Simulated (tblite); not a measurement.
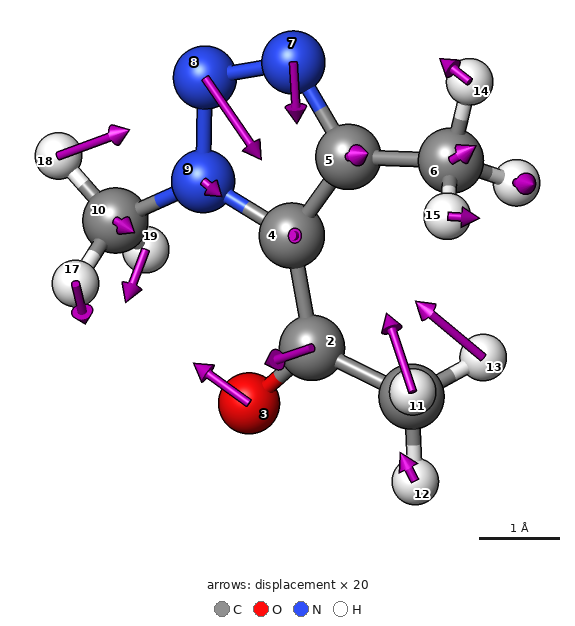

This is a relaxation of C6H9N3O. The starting structure is drawn; purple arrows show the displacements, 20 times their true length. The two geometries are superimposed by the best rigid fit.

Style: ball-and-stick. Shown at a tilt.

Method: GFN2-xTB geometry optimisation, gas phase (tblite 0.8.0). 

**What happened in the run?**

The energy falls by 4.78 kcal/mol in 23 geometry steps. The atom that moves furthest after the best rigid fit is an N atom (0.064 Å). By element the largest moves are N 0.064 Å, H 0.059 Å, O 0.045 Å, C 0.044 Å. Among the contacts that change: N–N 1.350 → 1.312 Å, N–N 1.324 → 1.286 Å, C–N 1.370 → 1.342 Å, C–O 1.243 → 1.215 Å. Bond angles that change, for instance: H–C–H 111.8° → 108.1°, C–C–C 118.8° → 116.0°, C–C–O 119.7° → 122.1°.

Time and hardware: the GFN2-xTB geometry optimisation behind this (19 atoms in its input) took 0.19 s of wall time on one thread of Intel Xeon Platinum 8375C, with a peak memory of 0.18 GiB. The host was shared, so the time is rough.
